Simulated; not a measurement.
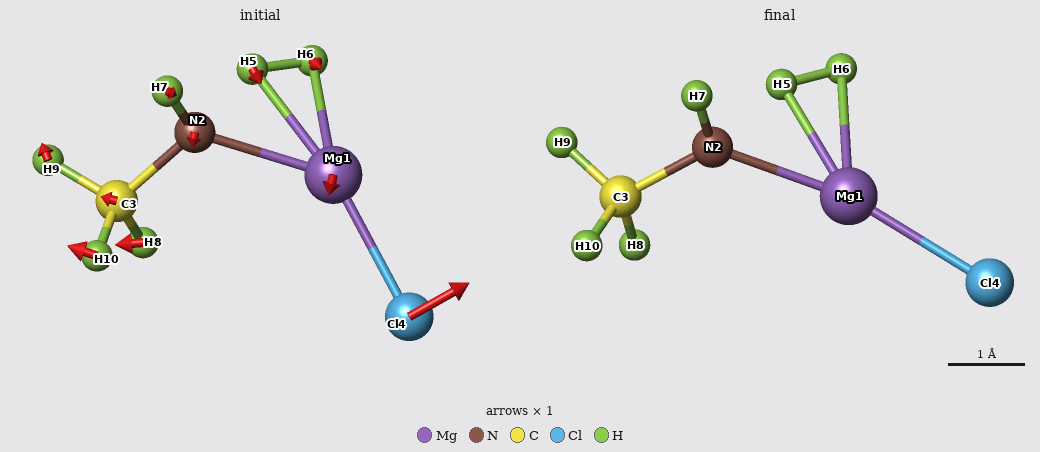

The structure of CH₆ClMgN before (left) and after (right) a constrained relaxation, at one scale. The red arrows give the displacements, at their true length.

Style: ball-and-stick. Shown at a tilt.

The reaction that was planned forms Mg1–H6, N2–H5 and breaks Mg1–N2, H5–H6 (atoms numbered from 1 in input order).

Level of theory: RKS PBE0-D4/def2-SVP. (held fixed: the distance between atoms 1 (Mg) and 6 (H), the distance between atoms 2 (N) and 5 (H), the distance between atoms 1 (Mg) and 2 (N), the distance between atoms 5 (H) and 6 (H), counting from 1; force threshold 0.04 eV/Å; at most 150 steps)

Describe what moved and what it gained.

The largest move after the best rigid fit is that of Cl4, 0.93 Å. By element the largest moves are Cl 0.93 Å, H 0.43 Å, Mg 0.29 Å, C 0.22 Å, N 0.20 Å. Near-neighbour distances that change, for instance: Mg1–H5 2.075 → 1.977 Å, Mg1–Cl4 2.148 → 2.208 Å, C3–H8 1.094 → 1.105 Å, C3–H10 1.099 → 1.108 Å. Among the angles between lasting bonds that change: N2–Mg1–Cl4 134.4° → 165.0°, Mg1–N2–C3 118.6° → 127.9°, Cl4–Mg1–H5 151.7° → 144.3°. The energy falls by 6.28 kcal/mol in 8 geometry steps. Largest force component left free by the constraints: 0.88 eV/Å at the start, 0.0056 eV/Å at the end.

Time and hardware: the PBE0-D4/def2-SVP run behind this (10 atoms in its input) took 15 s on 4 threads of Arm Neoverse V1. The command was `dft run in.yaml --threads 4 --pin off --events-out ev --progress --plain --max-ram 9574MiB`. The host was shared with other jobs. The program was a development build.
